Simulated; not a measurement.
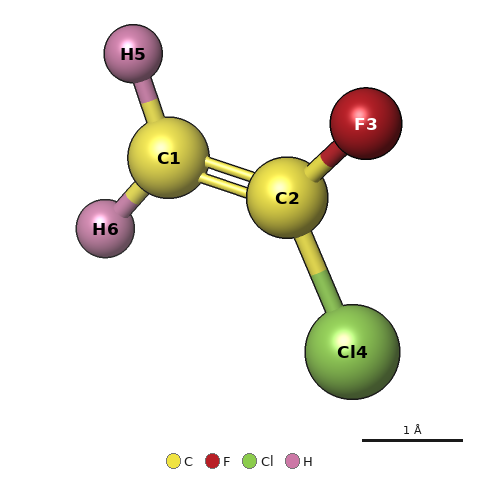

Figure made from data computed with an electronic-structure code.

The atoms are numbered. Geometry: atoms displaced at random (about 0.04 Å) from a stationary point of PBE0-D4.

Give these bond angles: C2–C1–H5, C2–C1–H6, H5–C1–H6, C1–C2–F3, C1–C2–Cl4, F3–C2–Cl4.

```
    angle  degrees
 C2–C1–H5    121.3
 C2–C1–H6    119.5
 H5–C1–H6    119.2
 C1–C2–F3    123.9
C1–C2–Cl4    125.2
F3–C2–Cl4    110.9
```

The PBE-D4/def2-TZVPP run behind this (6 atoms in its input) took 2.9 s on 2 threads (processor not recorded). The program was a development build.
